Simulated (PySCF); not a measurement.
```xyz
17

N    -2.6664    0.2762    0.0734
Si   -1.2228    0.8863   -0.6752
C     0.0604   -0.4813   -0.7887
C     0.5636   -0.9998    0.5812
C     1.8175   -0.1181    0.4213
C     1.4928    0.0406   -1.0773
H    -3.1682   -0.4828   -0.3764
H    -3.3252    0.9376    0.4697
H    -0.7297    1.9949    0.2031
H    -1.3954    1.4633   -2.0558
H    -0.3082   -1.2548   -1.4849
H     0.8050   -2.0740    0.5515
H    -0.0789   -0.8216    1.4580
H     1.7257    0.8336    0.9661
H     2.7870   -0.5691    0.6806
H     1.5971    1.0492   -1.5116
H     2.0687   -0.6555   -1.7067
```

Geometry: PBE0-D3(BJ)/def2-SVP.

All numbers below come from PySCF 2.14.0, wB97X-D/def2-SVPD, SCF density, gas phase.

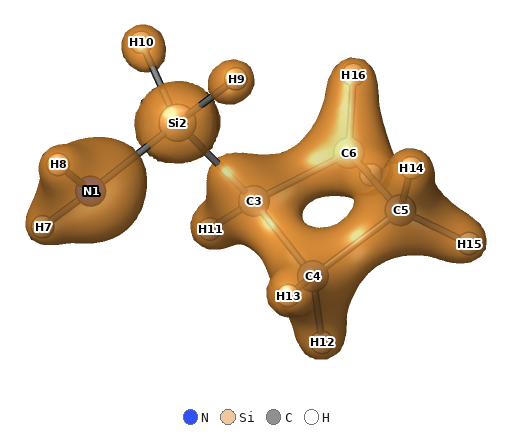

C4H11NSi (SMILES N[SiH2]C1CCC1). Isosurface of the total electron density at 1 e/Å³ (orange), seen at a tilt.

Q: Which contacts does the surface bridge?

A: At this value the surface falls into five separate pieces. It bridges the sampled C–C (1.54 Å) and N–H (1.01 Å) contacts, where the density stays above the isovalue. It is pinched off along the sampled Si–N (1.74 Å) and C–Si (1.88 Å) contacts. On the grid the lowest density along these lines, outside the cores, is 1.6 e/Å³ (C–C, 1.54 Å), 0.86 e/Å³ (Si–N, 1.74 Å), 0.82 e/Å³ (C–Si, 1.88 Å) and 2.2 e/Å³ (N–H, 1.01 Å).

The TDDFT wB97X-D/def2-SVPD run behind this (17 atoms in its input) took 53 s of wall time on one thread of Intel Xeon Platinum 8259CL, with a peak memory of 0.97 GiB. The host was shared with other jobs, which can slow a run.
